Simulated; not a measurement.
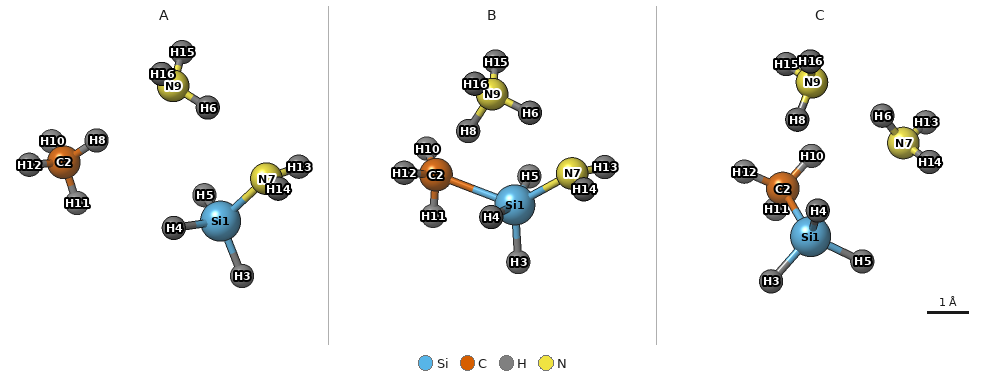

Three geometries of CH12N2Si: a saddle point and the two relaxed ends that it joins, in shuffled order. A ball-and-stick model, seen at a tilt. Sticks join atoms that are closer than about 1.2 times the sum of their covalent radii (a little more with hydrogen).

Stationary points at PBE0-D4/def2-TZVP, single-point energies with wB97M-V, SPW92 (LDA), PBE-QIDH (def2-TZVPP where no basis is named). The energies are electronic, without zero-point or thermal terms, and both ends are the relaxed geometries reached downhill from the saddle, with any fragments still in contact.

> Which frame is the transition state, what reaction does it lead through, and what barrier is to be expected?

Frame B is the saddle point. Counted by bonded pieces, C holds CH₆Si + NH₃ + NH₃ and A holds CH₄ + NH₃ + SiH₅N. From C over the saddle to A, bonds form: Si1–N7 (3.27 → 1.80 → 1.74 Å), C2–H8 (3.48 → 1.50 → 1.09 Å), H6–N9 (2.19 → 1.06 → 1.02 Å). Bonds break: Si1–C2 (1.87 → 2.13 → 4.23 Å), H6–N7 (1.02 → 1.84 → 2.29 Å), H8–N9 (1.01 → 1.22 → 2.61 Å). The saddle has one imaginary mode, 955i cm⁻¹. The end A keeps a soft imaginary mode of 30i cm⁻¹, so it isn't quite a minimum. With wB97M-V the barrier is 54.1 kcal/mol from C and 62.3 kcal/mol from A, and A lies 8.2 kcal/mol below C.

```tsv
level	barrier from C (kcal/mol)	barrier from A (kcal/mol)	A less C (kcal/mol)
wB97M-V	54.1	62.3	−8.2
SPW92 (LDA)	31.8	37.8	−6.1
PBE-QIDH	52.2	60.8	−8.7
```

Timing: 12 timed runs behind this (inputs of 16 atoms) took 0.8 s to 1.9 min of wall time each (median 4.3 s), on 8 threads of Arm Neoverse V2. Among them: wB97M-V/def2-TZVPP (3 runs), 4.9 to 5.5 s each; PBE0-D4/def2-TZVP vibrational analysis (3 runs), 92 s to 1.9 min each. The times give a sense of scale, and aren't a controlled comparison. The hosts were shared, so the times are rough. The program was a development build.
